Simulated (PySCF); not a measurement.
# C2H5NO (Acetaldoxime): MP2/cc-pVTZ

What is the vertical ionisation energy of C2H5NO (Acetaldoxime) at MP2/cc-pVTZ? Input form: a Python script.

The results are computed with PySCF 2.14.0.

## (1) The system as given

The species is C2H5NO (9 atoms), meant as a singlet with charge 0. As SMILES, `C/C=N/O`. The coordinates come from a PBE0-D4/def2-TZVP relaxation. This is one conformer, not always the lowest.

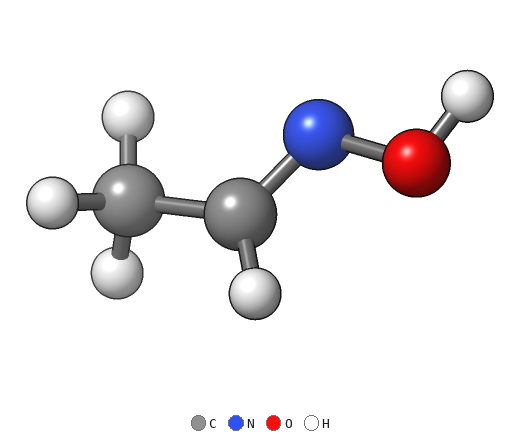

The structure, seen from a chosen angle (carbon grey, nitrogen blue, oxygen red, hydrogen white).

## (2) The energy at MP2/cc-pVTZ

Contents of input.py:

```python
from pyscf import gto, mp

mol = gto.Mole()
mol.atom = '''
C   -0.999280   0.587920   0.688160
C   -0.158930  -0.219510  -0.230580
N    1.101880  -0.122630  -0.187900
O    1.712900  -0.949740  -1.116540
H   -1.619700  -0.060530   1.313900
H   -0.373670   1.207730   1.329990
H   -1.679180   1.232480   0.123170
H   -0.631750  -0.898110  -0.944170
H    2.647720  -0.777630  -0.976020
'''
mol.verbose = 3
mol.max_memory = 1860
mol.charge = 0
mol.basis = 'cc-pvtz'
mol.build()

mf = mol.RHF()
mf.conv_tol = 1e-10
mf.kernel()
if not mf.converged:
    mf = mf.newton().run(mf.mo_coeff, mf.mo_occ)

pt = mp.MP2(mf, frozen=4).run()
energy = pt.e_tot
print('E(%s) = %.9f' % ('MP2', energy))
```

On the command line:

```sh
$ OMP_NUM_THREADS=1 python input.py
```

Log:

```text
converged SCF energy = -207.968083323989
E(RMP2) = -208.749623047065  E_corr = -0.78153972307669
E(SCS-RMP2) = -208.742704186612  E_corr = -0.774620862623489
E(MP2) = -208.749623047
```

Run time: 19 s. Hardware: 1 thread of Arm Neoverse V2, shared host; peak memory 1.7 GiB.

## (3) The doublet cation at the same level

Contents of calc.py:

```python
from pyscf import gto, scf, mp

mol = gto.Mole()
mol.atom = '''
C       -0.999280       0.587920       0.688160
C       -0.158930      -0.219510      -0.230580
N        1.101880      -0.122630      -0.187900
O        1.712900      -0.949740      -1.116540
H       -1.619700      -0.060530       1.313900
H       -0.373670       1.207730       1.329990
H       -1.679180       1.232480       0.123170
H       -0.631750      -0.898110      -0.944170
H        2.647720      -0.777630      -0.976020
'''
mol.spin = 1
mol.charge = 1
mol.basis = 'cc-pvtz'
mol.verbose = 4
mol.max_memory = 1860
mol.build()

mf = scf.UHF(mol)
mf.conv_tol = 1e-10
mf.kernel()
if not mf.converged:
    mf = mf.newton().run(mf.mo_coeff, mf.mo_occ)

pt = mp.MP2(mf, frozen=4).run()
etot = pt.e_tot
print('E(%s) = %.9f' % ('MP2', etot))
```

On the command line:

```sh
$ OMP_NUM_THREADS=1 python calc.py
```

Log:

```text
PySCF version 2.14.0

[... 137 lines left out ...]
converged SCF energy = -207.641332087446  <S^2> = 0.77877556  2S+1 = 2.0285715
[... 1 line left out ...]
******** <class 'pyscf.mp.ump2.UMP2'> ********
nocc = (np.int64(12), np.int64(11)), nmo = (186, 186)
frozen orbitals 4
E(UMP2) = -208.376224571648  E_corr = -0.734892484201903
E(SCS-UMP2) = -208.368703253738  E_corr = -0.727371166292427
E_corr(same-spin) = -0.178269017019065
E_corr(oppo-spin) = -0.556623467182838
E(MP2) = -208.376224572
```

Run time: 72 s. Hardware: 1 thread of Arm Neoverse V2, shared host; peak memory 2.6 GiB.

## (4) What came out

Level: MP2/cc-pVTZ, 4 core orbitals frozen.

| quantity | value |
| --- | --- |
| singlet C2H5NO: total energy | -208.74962 Eh |
| singlet C2H5NO: dipole moment (Hartree–Fock density) | 0.97 D |
| singlet C2H5NO: HOMO energy (Hartree–Fock orbitals) | -10.47 eV |
| singlet C2H5NO: LUMO energy (Hartree–Fock orbitals) | 3.99 eV |
| singlet C2H5NO: HOMO–LUMO gap (Hartree–Fock orbitals) | 14.46 eV |
| singlet C2H5NO: correlation energy (4 core orbitals frozen) | -781.5 mEh |
| doublet cation: total energy | -208.37622 Eh |
| doublet cation: HOMO energy (Hartree–Fock orbitals) (highest over α and β) | -19.20 eV |
| doublet cation: LUMO energy (Hartree–Fock orbitals) (lowest over α and β) | -7.08 eV |
| doublet cation: correlation energy (4 core orbitals frozen) | -734.9 mEh |
| doublet cation: ⟨S²⟩ of the reference determinant | 0.779 |
| vertical ionisation energy (to the doublet cation) | 10.161 eV |

Removing an electron at fixed nuclei costs 10.16 eV (234 kcal/mol). Mulliken charges (singlet C2H5NO) of the mean-field density run from -0.32 on O4 to +0.24 on H9; they depend strongly on the basis.
